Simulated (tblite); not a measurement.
# Geometry relaxation of B4H9Cl

System: B4H9Cl (arachno-B4H10 (Cl for H, site b on B)).
Method: GFN2-xTB geometry optimisation, gas phase (tblite 0.8.0).

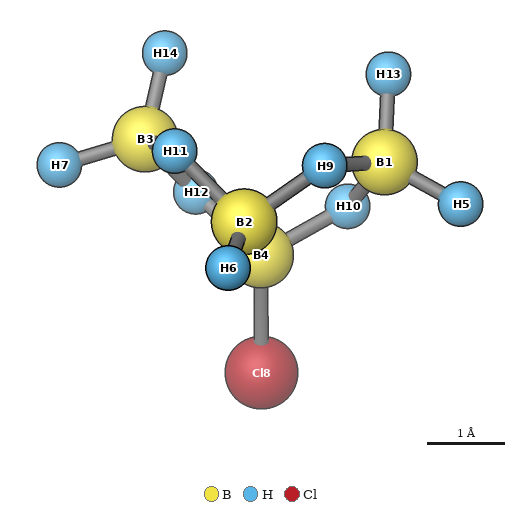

*The structure as given in the input (ball-and-stick view, seen at a tilt; atoms are numbered from 1 in the order of the input).*

Input file
```
{"job": {"xc": "GFN2-xTB", "basis": "xTB", "kind": "relax"}, "charge": 0, "multiplicity": 1}
B      0.122000     1.148800     1.204000
B     -0.412800    -0.843200     0.566600
B     -0.627600    -0.340100    -1.508700
B      1.006600    -0.326300    -0.103700
H      0.578400     1.258500     2.282500
H     -0.721600    -1.801000     1.183600
H     -0.679700    -1.226100    -2.274100
Cl     2.688200    -0.947000    -0.217300
H     -0.777200     0.186300     1.279800
H      1.092000     0.921800     0.373800
H     -1.251500    -0.746000    -0.420100
H      0.615200    -0.023800    -1.346100
H     -0.470000     2.063600     0.748800
H     -1.162500     0.674200    -1.791300
```

The first line tells a small driver script what to run in tblite; the rest is the geometry in Å.

Launched with:
```bash
OMP_NUM_THREADS=1 python <driver script> task.json out
```

Output
```
step      E/eV     max force
  0    -382.11049    0.246
  1    -382.11376    0.130
  2    -382.11554    0.059
  3    -382.11579    0.045
  4    -382.11597    0.018
  5    -382.11601    0.016
  6    -382.11606    0.014
  7    -382.11609    0.014
  8    -382.11612    0.012
  9    -382.11613    0.008
 10    -382.11614    0.008
 11    -382.11615    0.009
 12    -382.11616    0.008
 13    -382.11616    0.004
 14    -382.11616    0.004
 15    -382.11616    0.004
 16    -382.11617    0.007
 17    -382.11617    0.007
 18    -382.11617    0.004
 19    -382.11617    0.003
 20    -382.11618    0.004
 21    -382.11618    0.004
 22    -382.11618    0.003
```

Trajectory as extended XYZ (Å, eV, eV/Å), 8 of the 12 frames kept, from step=0 to step=22
```
14
Properties=species:S:1:pos:R:3:forces:R:3 step=0 energy=-382.11049
B     0.1220    1.1488    1.2040   -0.1560   0.1170   0.1040
B    -0.4128   -0.8432    0.5666    0.0540  -0.1570   0.1460
B    -0.6276   -0.3401   -1.5087   -0.2060   0.1120  -0.0750
B     1.0066   -0.3263   -0.1037   -0.0260  -0.1340   0.0930
H     0.5784    1.2585    2.2825   -0.0030  -0.0250  -0.0970
H    -0.7216   -1.8010    1.1836    0.0590   0.1280  -0.1030
H    -0.6797   -1.2261   -2.2741    0.0270  -0.0260   0.0120
Cl    2.6882   -0.9470   -0.2173   -0.0620   0.0300  -0.0150
H    -0.7772    0.1863    1.2798   -0.0160   0.0170  -0.0130
H     1.0920    0.9218    0.3738    0.0750   0.0470  -0.0500
H    -1.2515   -0.7460   -0.4201   -0.0310   0.0140  -0.0160
H     0.6152   -0.0238   -1.3461    0.1430   0.0590  -0.0440
H    -0.4700    2.0636    0.7488    0.0830  -0.0940   0.0190
H    -1.1625    0.6742   -1.7913    0.0590  -0.0880   0.0390
14
Properties=species:S:1:pos:R:3:forces:R:3 step=4 energy=-382.11597
B     0.1145    1.1511    1.2086    0.0010  -0.0050  -0.0110
B    -0.4082   -0.8472    0.5722   -0.0070  -0.0080   0.0110
B    -0.6364   -0.3384   -1.5116    0.0050   0.0130   0.0010
B     1.0061   -0.3336   -0.0984    0.0120   0.0100  -0.0040
H     0.5794    1.2571    2.2790    0.0070  -0.0060   0.0020
H    -0.7195   -1.7991    1.1809    0.0040  -0.0170   0.0050
H    -0.6781   -1.2279   -2.2732    0.0030  -0.0120   0.0020
Cl    2.6841   -0.9457   -0.2183    0.0000  -0.0090  -0.0020
H    -0.7787    0.1875    1.2791   -0.0140   0.0020   0.0000
H     1.0950    0.9247    0.3717   -0.0120   0.0040   0.0060
H    -1.2526   -0.7447   -0.4210    0.0090   0.0080   0.0020
H     0.6230   -0.0205   -1.3484   -0.0020   0.0020   0.0020
H    -0.4672    2.0617    0.7477    0.0000   0.0070  -0.0120
H    -1.1619    0.6745   -1.7904   -0.0060   0.0100  -0.0010
14
Properties=species:S:1:pos:R:3:forces:R:3 step=6 energy=-382.11606
B     0.1141    1.1507    1.2082    0.0010   0.0120   0.0000
B    -0.4081   -0.8476    0.5731   -0.0010  -0.0080   0.0050
B    -0.6365   -0.3379   -1.5117    0.0030   0.0100  -0.0090
B     1.0068   -0.3335   -0.0982   -0.0090   0.0070   0.0010
H     0.5800    1.2567    2.2790   -0.0020  -0.0050  -0.0110
H    -0.7192   -1.8005    1.1813    0.0060  -0.0040  -0.0010
H    -0.6778   -1.2288   -2.2729    0.0020   0.0050   0.0110
Cl    2.6838   -0.9463   -0.2186    0.0060  -0.0090  -0.0020
H    -0.7798    0.1878    1.2790   -0.0100  -0.0020   0.0000
H     1.0943    0.9252    0.3720   -0.0060   0.0000   0.0010
H    -1.2521   -0.7440   -0.4210    0.0090   0.0060   0.0040
H     0.6234   -0.0201   -1.3484   -0.0080   0.0010   0.0030
H    -0.4671    2.0623    0.7467    0.0060  -0.0070  -0.0030
H    -1.1625    0.6756   -1.7905    0.0020  -0.0060   0.0010
14
Properties=species:S:1:pos:R:3:forces:R:3 step=10 energy=-382.11614
B     0.1136    1.1511    1.2078   -0.0030  -0.0070  -0.0030
B    -0.4079   -0.8484    0.5742   -0.0010   0.0040  -0.0010
B    -0.6361   -0.3366   -1.5125    0.0020   0.0000   0.0070
B     1.0064   -0.3330   -0.0976    0.0030  -0.0020   0.0030
H     0.5803    1.2557    2.2778   -0.0010   0.0010   0.0010
H    -0.7180   -1.8022    1.1815    0.0040   0.0020  -0.0020
H    -0.6773   -1.2288   -2.2714    0.0000   0.0010   0.0000
Cl    2.6838   -0.9477   -0.2190   -0.0070   0.0010   0.0000
H    -0.7818    0.1877    1.2789    0.0010  -0.0010   0.0000
H     1.0934    0.9254    0.3721    0.0040  -0.0040  -0.0040
H    -1.2503   -0.7427   -0.4204    0.0020   0.0010   0.0010
H     0.6227   -0.0195   -1.3480   -0.0020   0.0020   0.0020
H    -0.4665    2.0622    0.7454   -0.0020   0.0020  -0.0020
H    -1.1629    0.6761   -1.7907   -0.0010   0.0010  -0.0030
14
Properties=species:S:1:pos:R:3:forces:R:3 step=12 energy=-382.11616
B     0.1132    1.1507    1.2075    0.0010  -0.0050  -0.0040
B    -0.4078   -0.8482    0.5743   -0.0030   0.0010   0.0020
B    -0.6359   -0.3363   -1.5121    0.0000   0.0020   0.0040
B     1.0062   -0.3330   -0.0972    0.0070   0.0030  -0.0010
H     0.5802    1.2556    2.2774   -0.0010   0.0010   0.0020
H    -0.7173   -1.8023    1.1813    0.0010   0.0000   0.0000
H    -0.6772   -1.2285   -2.2709    0.0010  -0.0030  -0.0020
Cl    2.6832   -0.9479   -0.2191   -0.0020  -0.0010   0.0000
H    -0.7823    0.1875    1.2789    0.0000   0.0010   0.0020
H     1.0936    0.9250    0.3716    0.0020  -0.0010  -0.0010
H    -1.2496   -0.7422   -0.4202   -0.0030   0.0000   0.0000
H     0.6222   -0.0191   -1.3476    0.0010   0.0020   0.0010
H    -0.4664    2.0622    0.7450   -0.0010  -0.0010  -0.0010
H    -1.1630    0.6761   -1.7911   -0.0010   0.0010  -0.0010
14
Properties=species:S:1:pos:R:3:forces:R:3 step=16 energy=-382.11617
B     0.1131    1.1499    1.2069    0.0000   0.0020   0.0020
B    -0.4079   -0.8478    0.5745    0.0020   0.0000  -0.0020
B    -0.6358   -0.3360   -1.5117   -0.0010  -0.0020  -0.0020
B     1.0067   -0.3325   -0.0969   -0.0070   0.0000  -0.0010
H     0.5796    1.2555    2.2771   -0.0010   0.0000  -0.0020
H    -0.7166   -1.8024    1.1812    0.0010   0.0010   0.0000
H    -0.6769   -1.2285   -2.2706    0.0010   0.0020   0.0030
Cl    2.6828   -0.9486   -0.2193    0.0030  -0.0020   0.0000
H    -0.7827    0.1874    1.2792   -0.0010  -0.0010   0.0010
H     1.0942    0.9248    0.3713    0.0020   0.0020   0.0010
H    -1.2499   -0.7420   -0.4198   -0.0010   0.0000   0.0000
H     0.6222   -0.0183   -1.3471    0.0000   0.0010   0.0000
H    -0.4664    2.0617    0.7444    0.0010  -0.0040  -0.0020
H    -1.1632    0.6762   -1.7914    0.0000  -0.0010   0.0010
14
Properties=species:S:1:pos:R:3:forces:R:3 step=18 energy=-382.11617
B     0.1132    1.1495    1.2066   -0.0010   0.0010   0.0020
B    -0.4079   -0.8475    0.5745   -0.0010   0.0000  -0.0020
B    -0.6359   -0.3359   -1.5115    0.0000  -0.0010   0.0010
B     1.0066   -0.3320   -0.0968   -0.0030  -0.0010  -0.0030
H     0.5791    1.2555    2.2768    0.0020   0.0000   0.0020
H    -0.7161   -1.8023    1.1812    0.0010   0.0010   0.0000
H    -0.6765   -1.2284   -2.2703    0.0010   0.0000   0.0010
Cl    2.6828   -0.9493   -0.2194   -0.0010  -0.0010   0.0000
H    -0.7831    0.1873    1.2796    0.0000  -0.0020  -0.0010
H     1.0948    0.9248    0.3712    0.0020   0.0020   0.0020
H    -1.2504   -0.7418   -0.4196    0.0010   0.0010   0.0000
H     0.6223   -0.0177   -1.3469    0.0000   0.0000  -0.0010
H    -0.4664    2.0610    0.7439    0.0000  -0.0010  -0.0030
H    -1.1632    0.6762   -1.7914    0.0000   0.0000   0.0010
14
Properties=species:S:1:pos:R:3:forces:R:3 step=22 energy=-382.11618
B     0.1132    1.1492    1.2066    0.0010   0.0000  -0.0010
B    -0.4080   -0.8472    0.5743    0.0000   0.0000   0.0000
B    -0.6359   -0.3358   -1.5111    0.0000   0.0010   0.0000
B     1.0062   -0.3318   -0.0973    0.0020   0.0010   0.0000
H     0.5789    1.2555    2.2769    0.0000   0.0010   0.0000
H    -0.7155   -1.8021    1.1812    0.0000  -0.0010  -0.0010
H    -0.6760   -1.2283   -2.2699    0.0000   0.0000   0.0000
Cl    2.6824   -0.9500   -0.2195   -0.0030   0.0000   0.0000
H    -0.7834    0.1869    1.2798    0.0010   0.0000  -0.0010
H     1.0956    0.9252    0.3715   -0.0010  -0.0020   0.0020
H    -1.2507   -0.7416   -0.4194    0.0000   0.0000   0.0000
H     0.6224   -0.0169   -1.3467    0.0010   0.0010  -0.0010
H    -0.4664    2.0602    0.7429    0.0000   0.0000   0.0000
H    -1.1634    0.6761   -1.7913    0.0000   0.0000   0.0010
```

Key numbers

| quantity | value |
| --- | --- |
| outcome | converged |
| total energy | −382.1162 eV |
| hardware | 1 CPU thread, shared host |
| peak memory | 0.17 GiB |

Time and hardware: the GFN2-xTB geometry optimisation behind this (14 atoms in its input) took 0.11 s of wall time on one thread of Arm Neoverse V2. The machine was shared with other jobs.
